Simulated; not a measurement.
# GeBi3: what a guessed cell relaxes into

Where does this trial cell of GeBi3 go when cell and atoms are let free?

Program: an electronic-structure code. Level of theory: DFT PBE, scalar-relativistic, plane waves, PAW. These are calculated values, not measurements.

## (1) The structure to begin with

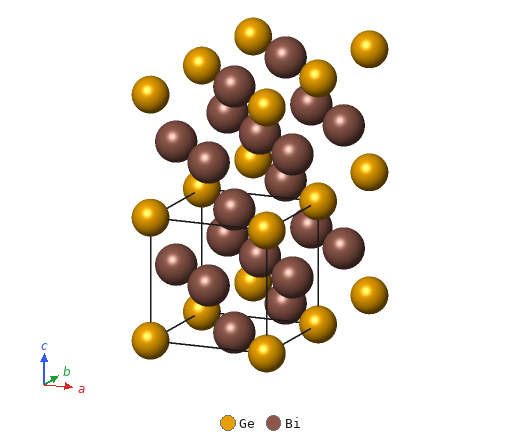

The starting structure, seen slightly off an axis (germanium amber, bismuth brown). 1×2×2 cells are drawn. Atoms on the faces are drawn again on the opposite ones.

Coordinates:

```
Ge Bi
1.0
     4.77425    0.00000    0.00000
     0.00000    4.77425    0.00000
     0.00000    0.00000    4.77425
Ge Bi
1 3
Direct
  0.00000 0.00000 0.00000
  0.00000 0.50000 0.50000
  0.50000 0.00000 0.50000
  0.50000 0.50000 0.00000
```

The cell is invented: species swapped into a database cell of HoPd3 (Pm-3m, No. 221), with Ge on the Ho sites and Bi on the Pd sites. The dimensions are guesses.

## (2) Probe: one point on a coarse mesh

input.yaml

```yaml
crystal:
  lattice:
    - [4.77425496, 0.0, 0.0]
    - [0.0, 4.77425496, 0.0]
    - [0.0, 0.0, 4.77425496]
  atoms:
    - { symbol: Ge, position: [0.0, 0.0, 0.0] }
    - { symbol: Bi, position: [0.0, 0.5, 0.5] }
    - { symbol: Bi, position: [0.5, 0.0, 0.5] }
    - { symbol: Bi, position: [0.5, 0.5, 0.0] }
basis:
  ecutwfc: 420
kpoints:
  mp_grid: { grid: [4, 4, 4] }
hamiltonian:
  xc: pbe
scf:
  occupations: { method: gaussian, width: 0.1 }
  lower_state_search: "off"
output:
  forces: true
  stress: true
  eigenvalues: true
```

On the command line:

```bash
> dft run input.yaml --threads 1 --pin off --max-ram 2048MiB --backend cpu --events-out ev --progress --plain --runs-dir out
```

Log:

```text
[... 32 lines left out ...]
SCF 1 converged in 7 iterations: F = -41483.325086 eV  dr2 = 6.46e-8
SCF converged after 7 iterations
Free energy (F): -41483.325086 eV
Harris-Foulkes:  -41483.325086 eV  (|F-HF|=3.00e-8)
Internal energy: -41483.298703 eV  (E = F + TS)
E sigma→0 (E₀):  -41483.311895 eV
Entropy (-TS):   -0.026383 eV (-6.596 meV/atom)
Fermi energy:    12.082836 eV
--- Per-component energies (eV) ---
  E_band       = -328.596715
  E_kinetic    = 1018.639744
  E_local      = -6301.952491  (includes V_loc(G=0)·N_el)
  E_nonlocal   = 2093.840621
  E_hartree    = 2260.574816
  E_xc         = -531.216180
  E_vxc        = -499.462930  (∫ρ·V_xc dr)
  E_paw        = -34003.544020  (= ΣΔE_a)
  E_vpaw       = -1160.804087  (= ΣTr[D̂ρ^β])
  E_aug_tail   = -0.001008  (compensation charges beyond the density's cutoff)
  E_ewald      = -6019.640184
  E_smearing   = -0.026383  (= −TS)
  E_closure    = -0.000000  (closes the sum)
  Σ components = -41483.325086   (vs F -41483.325086, Δ=0.00e0)
--- Forces (eV/Å), atoms counted from 1 ---
  atom   1  Ge    -0.00000000    -0.00000000    -0.00000000
  atom   2  Bi     0.00000000     0.00000000     0.00000000
  atom   3  Bi     0.00000000    -0.00000000     0.00000000
  atom   4  Bi     0.00000000     0.00000000     0.00000000
  max |Σ_I F_I| component: 1.06e-28 eV/Å
--- Stress (GPa, compression-positive) ---
        4.522315       0.000000       0.000000
        0.000000       4.522315       0.000000
        0.000000       0.000000       4.522315
  P = ⅓ Tr σ = 4.5223 GPa (45.223 kbar)
--- Band table (eV; the first three rows and the last of 10) ---
  k-point 0: bands = ["-12.7959", "-12.7959", "-12.7959", "-12.7944", "-12.7944", "-10.9420", "-10.9420", "-10.9420", "-10.9164", "-10.8113", "-10.8113", "-10.7327", "-10.7327", "-10.7327", "-10.7160", "-10.7160", "-10.6316", "-10.6196", "-10.6196", "-10.6196", "-1.6212", "2.9106", "2.9106", "5.0787", "7.6156", "7.6156", "7.6156", "12.9917", "12.9917", "12.9917", "13.0835", "13.0835", "13.0835", "16.6125", "16.8028", "16.8028"]
  k-point 1: bands = ["-12.7958", "-12.7953", "-12.7953", "-12.7941", "-12.7938", "-10.9377", "-10.8982", "-10.8982", "-10.8898", "-10.8088", "-10.7877", "-10.7391", "-10.7372", "-10.7356", "-10.7356", "-10.7157", "-10.6672", "-10.6672", "-10.6531", "-10.6196", "-1.2342", "1.8051", "2.9725", "4.7839", "8.0954", "8.0954", "9.6621", "11.5660", "11.5660", "11.9168", "11.9743", "13.5103", "13.5103", "16.2042", "16.8269", "16.8269"]
  k-point 2: bands = ["-12.7957", "-12.7947", "-12.7947", "-12.7938", "-12.7932", "-10.9331", "-10.8495", "-10.8049", "-10.7997", "-10.7997", "-10.7810", "-10.7810", "-10.7774", "-10.7505", "-10.7419", "-10.7271", "-10.7271", "-10.7158", "-10.6878", "-10.6196", "-0.3983", "0.4036", "3.0378", "4.7607", "9.2438", "9.2438", "9.7687", "9.7687", "11.1717", "11.2428", "13.0329", "13.0672", "14.8291", "14.8291", "14.9082", "14.9082"]
  k-point 9: bands = ["-12.7956", "-12.7956", "-12.7956", "-12.7931", "-12.7931", "-10.8694", "-10.8694", "-10.8694", "-10.8460", "-10.8460", "-10.8460", "-10.8274", "-10.7317", "-10.7317", "-10.7317", "-10.7073", "-10.7073", "-10.6357", "-10.6357", "-10.6357", "1.4652", "1.4652", "1.4652", "4.1844", "6.2539", "6.8546", "6.8546", "6.8546", "16.1197", "16.1197", "16.1197", "16.3788", "16.3788", "16.7376", "16.7376", "16.7376"]
```

Run time: 2.4 s. Hardware: 1 thread of Arm Neoverse V2, shared host; peak memory 0.35 GiB.

Read-out: pressure 4.5 GPa, largest force 0.00 eV/Å, gap on this mesh none (metal). A cheap, loose relaxation comes first.

## (3) Coarse relaxation

input.yaml: that of step 2 with these lines changed.

```diff
@@ -23 +23,6 @@
   eigenvalues: true
+relax:
+  adjacent_minimum: "off"
+  f_tol: 0.04
+  max_steps: 70
+  cell: { stress_tol: 0.4 }
```

On the command line:

```bash
> dft run input.yaml --threads 1 --pin off --max-ram 2048MiB --backend cpu --events-out ev --progress --plain --runs-dir out
```

Log:

```text
Warning: RAYON_NUM_THREADS=1 ignored (pool sized by the plan → 1); use --threads N
Engine: dft, aarch64-unknown-linux-gnu
Pseudopotentials: kind: paw
Pseudopotential: Ge, paw, valence charge 14, recommended cutoff 420 eV (normal), Ge.paw
Pseudopotential: Bi, paw, valence charge 15, recommended cutoff 420 eV (normal), Bi.paw
Functional definition: PBE
  parameter kappa = 0.804
  parameter beta = 0.06672455060314922
  exchange = pbe_x(kappa = kappa, mu = beta*pi^2/3)
  correlation = pbe_c(beta = beta)
Crystal: 4 atoms, lattice volume = 108.822 Å³
Basis set: ecut = 420 eV, 2103 PW (Γ), exchange–correlation on 64×64×64 points (8 copies of the dense FFT grid, shifted against one another)
Bands: 36, of which v1, the nominal top of the filled ones, is band 30 counted from 1 (29 counted from 0)
Symmetry: 48 space group operations
Space group: Pm-3m (ITA 221), of the structure as read, at distance tolerance 4.8e-5 Å
k-points: 10 of 64
Non-local potential: Ge, projectors of the file, l = 0: 2, l = 1: 2, l = 2: 3, l = 3: 1
Non-local potential: Bi, projectors of the file, l = 0: 2, l = 1: 2, l = 2: 2, l = 3: 2
PAW form: soft (Blöchl's): semilocal exchange-correlation on the pseudo side does not see the compensation charge
PAW one-centre angular grid: Ge, 590 points (default); XC on 64 Gauss nodes
PAW one-centre angular grid: Bi, 590 points (default); XC on 64 Gauss nodes
Initial density: superposition of atomic densities (neutral atoms: chi_scale 0, normalization atom), corrected by the library's trained network
Initial wavefunctions: pseudopotential atomic-orbital guess
Functional: x = pbe(κ = 0.804, μ = 0.2195149727645171), c = pbe(β = 0.06672455060314922)
SCF iter   1: F=—  HF=-41483.332130 eV  |F-HF|=—  |Δ(HF+E_count)|=         —  Δρ=2.82e-3  dr2=2.41e-2  ethr=1.77e-3  ⟨swp⟩=6.4  Hψ=1508  notcnv=0
preconditioner: auto → Kerker (q_TF=auto, 2.464 Å⁻¹)  [metal: Δε(μ)=0.106 eV  Ē_g=20.261 eV  σ=0.100 eV  W_gap=0.48  n_scr=26 (ndim 8)  ℏωp=27.3 eV  f_vac=0.000  D(μ)=5.04/eV (n_scr^D=32)]
SCF iter   2: F=—  HF=-41483.326220 eV  |F-HF|=—  |Δ(HF+E_count)|=   5.91e-3  Δρ=1.44e-3  dr2=5.66e-3  ethr=4.08e-5  ⟨swp⟩=1.0  Hψ=440  notcnv=0
SCF iter   3: F=—  HF=-41483.325038 eV  |F-HF|=—  |Δ(HF+E_count)|=   1.18e-3  Δρ=3.09e-4  dr2=1.95e-4  ethr=9.59e-6  ⟨swp⟩=2.0  Hψ=399  notcnv=0
SCF iter   4: F=—  HF=-41483.325018 eV  |F-HF|=—  |Δ(HF+E_count)|=   2.01e-5  Δρ=1.46e-4  dr2=4.66e-5  ethr=3.30e-7  ⟨swp⟩=2.0  Hψ=625  notcnv=0
SCF iter   5: F=—  HF=-41483.325091 eV  |F-HF|=—  |Δ(HF+E_count)|=   7.35e-5  Δρ=7.92e-5  dr2=1.40e-5  ethr=7.90e-8  ⟨swp⟩=2.0  Hψ=636  notcnv=0
SCF iter   6: F=—  HF=-41483.325086 eV  |F-HF|=—  |Δ(HF+E_count)|=   5.05e-6  Δρ=3.18e-5  dr2=1.02e-6  ethr=2.37e-8  ⟨swp⟩=2.0  Hψ=630  notcnv=0
SCF iter   7: F=-41483.325086 eV  HF=-41483.325086 eV  |F-HF|=3.00e-8  |Δ(HF+E_count)|=   2.17e-7  Δρ=7.68e-6  dr2=6.46e-8  ethr=1.69e-10  ⟨swp⟩=7.7  Hψ=1758  notcnv=0
SCF 1 converged in 7 iterations: F = -41483.325086 eV  dr2 = 6.46e-8
relax step   1: F+E_penalty+E_count = -41483.32508617 eV  Δ(F+E_penalty+E_count) = +0.000e0 eV  max|allowed force component| = 8.171e-29 eV/Å  Δτ_max = 0.0000 Å  P = +4.522 GPa  Ω = 108.822 Å³  (7 SCF iters, dr2 threshold 1.00e-7 eV, accepted)
Crystal: 4 atoms, lattice volume = 121.959 Å³
Basis set: ecut = 420 eV, 2373 PW (Γ), exchange–correlation on 64×64×64 points (8 copies of the dense FFT grid, shifted against one another)
Initial density: handed on by an earlier stage of this run
Initial wavefunctions: those handed on with the density
iter 1 solved again at ethr=8.83e-5 eV; its pass at ethr=3.10e-3 eV (dr2=5.21e-2 eV) is discarded
SCF iter   1: F=—  HF=-41483.413670 eV  |F-HF|=—  |Δ(HF+E_count)|=         —  Δρ=3.28e-3  dr2=5.47e-2  ethr=8.83e-5  ⟨swp⟩=1.1  Hψ=2067  notcnv=0
preconditioner: auto → Kerker (q_TF=auto, 2.417 Å⁻¹)  [metal: Δε(μ)=0.065 eV  Ē_g=19.834 eV  σ=0.100 eV  W_gap=0.34  n_scr=26 (ndim 8)  ℏωp=25.8 eV  f_vac=0.000  D(μ)=5.06/eV (n_scr^D=32)]
SCF iter   2: F=—  HF=-41483.405762 eV  |F-HF|=—  |Δ(HF+E_count)|=   7.91e-3  Δρ=1.55e-3  dr2=1.24e-2  ethr=8.83e-5  ⟨swp⟩=1.1  Hψ=361  notcnv=0
SCF iter   3: F=—  HF=-41483.403548 eV  |F-HF|=—  |Δ(HF+E_count)|=   2.21e-3  Δρ=4.48e-4  dr2=2.09e-4  ethr=2.11e-5  ⟨swp⟩=2.0  Hψ=484  notcnv=0
SCF iter   4: F=—  HF=-41483.403684 eV  |F-HF|=—  |Δ(HF+E_count)|=   1.35e-4  Δρ=2.14e-4  dr2=8.45e-5  ethr=3.54e-7  ⟨swp⟩=2.0  Hψ=648  notcnv=0
SCF iter   5: F=—  HF=-41483.403683 eV  |F-HF|=—  |Δ(HF+E_count)|=   3.55e-7  Δρ=7.06e-5  dr2=2.41e-5  ethr=1.43e-7  ⟨swp⟩=2.2  Hψ=473  notcnv=0
SCF iter   6: F=—  HF=-41483.403680 eV  |F-HF|=—  |Δ(HF+E_count)|=   3.19e-6  Δρ=1.75e-5  dr2=6.97e-7  ethr=4.08e-8  ⟨swp⟩=1.9  Hψ=410  notcnv=0
SCF iter   7: F=-41483.403680 eV  HF=-41483.403680 eV  |F-HF|=1.06e-7  |Δ(HF+E_count)|=   2.41e-8  Δρ=7.88e-6  dr2=1.92e-7  ethr=6.78e-10  ⟨swp⟩=6.1  Hψ=1487  notcnv=0
SCF 2 converged in 7 iterations: F = -41483.403680 eV  dr2 = 1.92e-7
relax step   2: F+E_penalty+E_count = -41483.40367997 eV  Δ(F+E_penalty+E_count) = -7.859e-2 eV  max|allowed force component| = 1.464e-29 eV/Å  Δτ_max = 0.0000 Å  P = -1.892 GPa  Ω = 121.959 Å³  energy of the carried Pulay correction = -2.751e-3 eV  (7 SCF iters, dr2 threshold 4.00e-7 eV, accepted)
Crystal: 4 atoms, lattice volume = 117.767 Å³
Basis set: ecut = 420 eV, 2325 PW (Γ), exchange–correlation on 64×64×64 points (8 copies of the dense FFT grid, shifted against one another)
iter 1 solved again at ethr=7.00e-6 eV; its pass at ethr=3.10e-3 eV (dr2=4.13e-3 eV) is discarded
SCF iter   1: F=—  HF=-41483.433728 eV  |F-HF|=—  |Δ(HF+E_count)|=         —  Δρ=9.37e-4  dr2=4.27e-3  ethr=7.00e-6  ⟨swp⟩=2.0  Hψ=1779  notcnv=0
preconditioner: auto → Kerker (q_TF=auto, 2.431 Å⁻¹)  [metal: Δε(μ)=0.030 eV  Ē_g=19.939 eV  σ=0.100 eV  W_gap=0.16  n_scr=26 (ndim 8)  ℏωp=26.3 eV  f_vac=0.000  D(μ)=7.25/eV (n_scr^D=80)]
SCF iter   2: F=—  HF=-41483.433150 eV  |F-HF|=—  |Δ(HF+E_count)|=   5.79e-4  Δρ=3.72e-4  dr2=6.63e-4  ethr=7.00e-6  ⟨swp⟩=1.0  Hψ=360  notcnv=0
SCF iter   3: F=—  HF=-41483.433034 eV  |F-HF|=—  |Δ(HF+E_count)|=   1.15e-4  Δρ=1.16e-4  dr2=2.98e-5  ethr=1.12e-6  ⟨swp⟩=1.4  Hψ=423  notcnv=0
SCF iter   4: F=—  HF=-41483.433168 eV  |F-HF|=—  |Δ(HF+E_count)|=   1.33e-4  Δρ=5.61e-5  dr2=5.64e-6  ethr=5.05e-8  ⟨swp⟩=2.2  Hψ=650  notcnv=0
SCF iter   5: F=—  HF=-41483.433167 eV  |F-HF|=—  |Δ(HF+E_count)|=   2.73e-7  Δρ=1.24e-5  dr2=4.02e-7  ethr=9.55e-9  ⟨swp⟩=2.0  Hψ=453  notcnv=0
SCF iter   6: F=-41483.433167 eV  HF=-41483.433167 eV  |F-HF|=1.03e-8  |Δ(HF+E_count)|=   5.12e-8  Δρ=3.62e-6  dr2=2.11e-8  ethr=6.78e-10  ⟨swp⟩=4.1  Hψ=1082  notcnv=0
SCF 3 converged in 6 iterations: F = -41483.433167 eV  dr2 = 2.11e-8
relax step   3: F+E_penalty+E_count = -41483.43316717 eV  Δ(F+E_penalty+E_count) = -2.949e-2 eV  max|allowed force component| = 9.223e-29 eV/Å  Δτ_max = 0.0000 Å  P = -0.247 GPa  Ω = 117.767 Å³  energy of the carried Pulay correction = -1.907e-3 eV  (6 SCF iters, dr2 threshold 4.00e-7 eV, accepted)
Basis set: ecut = 420 eV, 2325 PW (Γ), exchange–correlation on 72×72×72 points (8 copies of the dense FFT grid, shifted against one another)
Initial wavefunctions: pseudopotential atomic-orbital guess (no wavefunctions were taken with the density)
iter 1 solved again at ethr=7.97e-8 eV; its pass at ethr=3.10e-3 eV (dr2=4.70e-5 eV) is discarded
SCF iter   1: F=—  HF=-41483.427132 eV  |F-HF|=—  |Δ(HF+E_count)|=         —  Δρ=9.35e-4  dr2=2.45e-5  ethr=7.97e-8  ⟨swp⟩=3.3  Hψ=2531  notcnv=0
preconditioner: auto → Kerker (q_TF=auto, 2.431 Å⁻¹)  [metal: Δε(μ)=0.044 eV  Ē_g=19.941 eV  σ=0.100 eV  W_gap=0.24  n_scr=26 (ndim 8)  ℏωp=26.3 eV  f_vac=0.000  D(μ)=6.88/eV (n_scr^D=80)]
SCF iter   2: F=—  HF=-41483.432952 eV  |F-HF|=—  |Δ(HF+E_count)|=   5.82e-3  Δρ=4.74e-4  dr2=6.10e-6  ethr=4.15e-8  ⟨swp⟩=2.0  Hψ=450  notcnv=0
SCF iter   3: F=—  HF=-41483.434855 eV  |F-HF|=—  |Δ(HF+E_count)|=   1.90e-3  Δρ=2.43e-5  dr2=9.61e-8  ethr=1.03e-8  ⟨swp⟩=2.0  Hψ=500  notcnv=0
SCF iter   4: F=—  HF=-41483.434871 eV  |F-HF|=—  |Δ(HF+E_count)|=   1.62e-5  Δρ=4.75e-6  dr2=2.02e-8  ethr=1.63e-10  ⟨swp⟩=2.0  Hψ=657  notcnv=0
SCF iter   5: F=—  HF=-41483.434871 eV  |F-HF|=—  |Δ(HF+E_count)|=   4.35e-8  Δρ=1.94e-6  dr2=6.32e-9  ethr=3.42e-11  ⟨swp⟩=2.0  Hψ=608  notcnv=0
SCF iter   6: F=-41483.434871 eV  HF=-41483.434871 eV  |F-HF|=2.91e-11  |Δ(HF+E_count)|=   1.94e-9  Δρ=6.35e-7  dr2=8.88e-10  ethr=4.34e-12  ⟨swp⟩=4.0  Hψ=1236  notcnv=0
SCF 4 converged in 6 iterations: F = -41483.434871 eV  dr2 = 8.88e-10
relax step   4: F+E_penalty+E_count = -41483.43487100 eV  Δ(F+E_penalty+E_count) = -1.704e-3 eV  max|allowed force component| = 5.522e-29 eV/Å  Δτ_max = 0.0000 Å  P = -0.252 GPa  Ω = 117.767 Å³  stress off target by 2.52e-1 GPa  SCF on the basis re-selected at this cell (its energy is not comparable with the rows above)  (6 SCF iters)
basis re-selected at this cell: Δ(F+E_penalty+E_count) = -1.704e-3 eV, ΔP = -0.006 GPa vs the last step (what re-selecting the basis moved, of the pressure what is left beyond the Pulay correction that the steps carried, after the strain that the cell walked since its last selection, with what the two solves' SCF thresholds leave and, on support functions, any second-order correction that the steps lacked; it is no measure of the basis error at this ecutwfc). The dense FFT grid was sized anew with the basis: this SCF ran on 36×36×36 points, the steps before it on 32×32×32, so part of this shift can come from that change (see relax.cell in the input reference). This SCF's stress stands 2.52e-1 GPa from its target on what of the cell is left free (relax.cell.stress_tol is 4.00e-1 GPa) and its largest allowed force component is 5.52e-29 eV/Å (relax.f_tol is 4.00e-2 eV/Å): within both
SCF converged after 6 iterations
Free energy (F): -41483.434871 eV
Harris-Foulkes:  -41483.434871 eV  (|F-HF|=2.91e-11)
Internal energy: -41483.400503 eV  (E = F + TS)
E sigma→0 (E₀):  -41483.417687 eV
Entropy (-TS):   -0.034368 eV (-8.592 meV/atom)
Fermi energy:    10.852949 eV
--- Per-component energies (eV) ---
  E_band       = -398.306326
  E_kinetic    = 1013.813760
  E_local      = -6541.664351  (includes V_loc(G=0)·N_el)
  E_nonlocal   = 2093.221472
  E_hartree    = 2346.606139
  E_xc         = -528.749397
  E_vxc        = -496.104147  (∫ρ·V_xc dr)
  E_paw        = -34003.417184  (= ΣΔE_a)
  E_vpaw       = -1160.784958  (= ΣTr[D̂ρ^β])
  E_aug_tail   = -0.000949  (compensation charges beyond the density's cutoff)
  E_ewald      = -5863.209995
  E_smearing   = -0.034368  (= −TS)
  E_closure    = 0.000000  (closes the sum)
  Σ components = -41483.434871   (vs F -41483.434871, Δ=0.00e0)
--- Forces (eV/Å), atoms counted from 1 ---
  atom   1  Ge    -0.00000000    -0.00000000    -0.00000000
  atom   2  Bi    -0.00000000    -0.00000000    -0.00000000
  atom   3  Bi     0.00000000    -0.00000000    -0.00000000
  atom   4  Bi     0.00000000    -0.00000000     0.00000000
  max |Σ_I F_I| component: 1.83e-28 eV/Å
--- Stress (GPa, compression-positive) ---
       -0.252481      -0.000000       0.000000
       -0.000000      -0.252481       0.000000
        0.000000       0.000000      -0.252481
  P = ⅓ Tr σ = -0.2525 GPa (-2.525 kbar)
--- Band table (eV; the first three rows and the last of 10) ---
  k-point 0: bands = ["-14.1523", "-14.1523", "-14.1523", "-14.1515", "-14.1515", "-12.0918", "-12.0918", "-12.0918", "-12.0708", "-11.9900", "-11.9900", "-11.9317", "-11.9317", "-11.9317", "-11.9214", "-11.9214", "-11.8538", "-11.8442", "-11.8442", "-11.8442", "-2.3146", "1.5939", "1.5939", "3.7425", "6.7515", "6.7515", "6.7515", "11.7207", "11.7207", "11.7207", "11.7727", "11.7727", "11.7727", "15.2634", "15.4453", "15.4453"]
  k-point 1: bands = ["-14.1522", "-14.1520", "-14.1520", "-14.1514", "-14.1512", "-12.0886", "-12.0578", "-12.0578", "-12.0510", "-11.9883", "-11.9722", "-11.9388", "-11.9350", "-11.9336", "-11.9336", "-11.9211", "-11.8805", "-11.8805", "-11.8702", "-11.8442", "-1.9640", "0.7159", "1.6430", "3.4867", "7.1937", "7.1937", "8.4604", "10.4008", "10.4008", "10.7431", "10.8086", "12.1777", "12.1777", "14.4364", "15.1710", "15.1710"]
  k-point 2: bands = ["-14.1522", "-14.1517", "-14.1517", "-14.1512", "-14.1508", "-12.0852", "-12.0208", "-11.9858", "-11.9813", "-11.9813", "-11.9677", "-11.9677", "-11.9675", "-11.9441", "-11.9384", "-11.9270", "-11.9270", "-11.9211", "-11.8967", "-11.8442", "-1.2208", "-0.4785", "1.6940", "3.4383", "8.2591", "8.2591", "8.7334", "8.7334", "10.0742", "10.1331", "11.4888", "11.5041", "13.3813", "13.3813", "13.4418", "13.4418"]
  k-point 9: bands = ["-14.1522", "-14.1522", "-14.1522", "-14.1507", "-14.1507", "-12.0349", "-12.0349", "-12.0349", "-12.0189", "-12.0189", "-12.0189", "-12.0008", "-11.9313", "-11.9313", "-11.9313", "-11.9124", "-11.9124", "-11.8567", "-11.8567", "-11.8567", "0.3564", "0.3564", "0.3564", "3.0005", "5.5135", "6.0516", "6.0516", "6.0516", "14.5264", "14.5264", "14.5264", "14.7525", "14.7525", "15.0388", "15.0388", "15.0388"]
--- Relaxed structure (3 steps of the walk, 3 accepted, 1 SCFs on fresh bases) ---
  F+E_penalty+E_count = -41483.43487100 eV   max|allowed force component| = 5.522e-29 eV/Å   (the final SCF, on the basis selected at the relaxed cell)
  cell:  # Å, volume = 117.7666 Å³
    - [4.901631876059709, -1.0030885127016882e-35, -5.7777898331617076e-34]
    - [1.1836444449879881e-34, 4.901631876059709, -2.5679065925163143e-34]
    - [-6.419766481290786e-35, -2.5679065925163143e-34, 4.901631876059709]
  atoms:
    - { symbol: Ge, position: [2.6893270405685257e-35, -3.571762475779529e-36, -5.042488201097904e-36] }
    - { symbol: Bi, position: [-8.067981121754916e-35, 0.49999999999999994, 0.49999999999999994] }
    - { symbol: Bi, position: [0.49999999999999994, -9.034458026970579e-36, 0.49999999999999994] }
    - { symbol: Bi, position: [0.49999999999999994, 0.49999999999999994, -5.042488201110112e-36] }
```

Wall time 8.3 s (1 thread of Arm Neoverse V2, shared host); peak memory 0.38 GiB.

The steps of the relaxation:

| step | energy from step 1 (eV/cell) | largest force component (eV/Å) | pressure (GPa) | volume (Å³) |
| --- | --- | --- | --- | --- |
| 1 | 0.0000 | 0.0000 | 4.52 | 108.82 |
| 2 | -0.0786 | 0.0000 | -1.89 | 121.96 |
| 3 | -0.1081 | 0.0000 | -0.25 | 117.77 |
| 4 | -0.1098 | 0.0000 | -0.25 | 117.77 |

Step 1 is the start. Step 4 repeats the geometry before it on a plane-wave basis chosen anew for that cell, so its energy need not be comparable with the rows above.

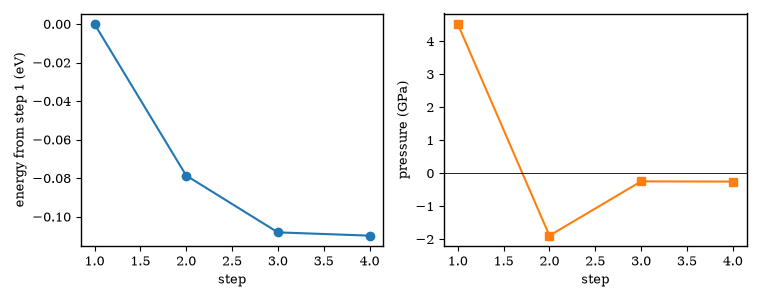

Energy and pressure along the relaxation.

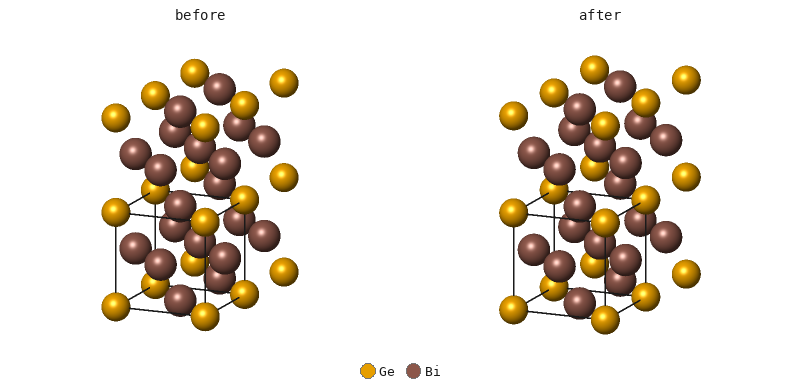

The structure before (left) and after (right) the relaxation, drawn at the same scale.

|  | before | after | change |
| --- | --- | --- | --- |
| a (Å) | 4.774 | 4.902 | +2.7 % |
| b (Å) | 4.774 | 4.902 | +2.7 % |
| c (Å) | 4.774 | 4.902 | +2.7 % |
| volume (Å³/atom) | 27.21 | 29.44 | +8.2 % |
| shortest distance (Å) | 3.376 | 3.466 | +2.7 % |
| space group (0.01 Å) | Pm-3m | Pm-3m | same |

Forces and stress were held to the start's 48 operations: a distortion of lower symmetry was not tested.

[end of part 1 of 2]
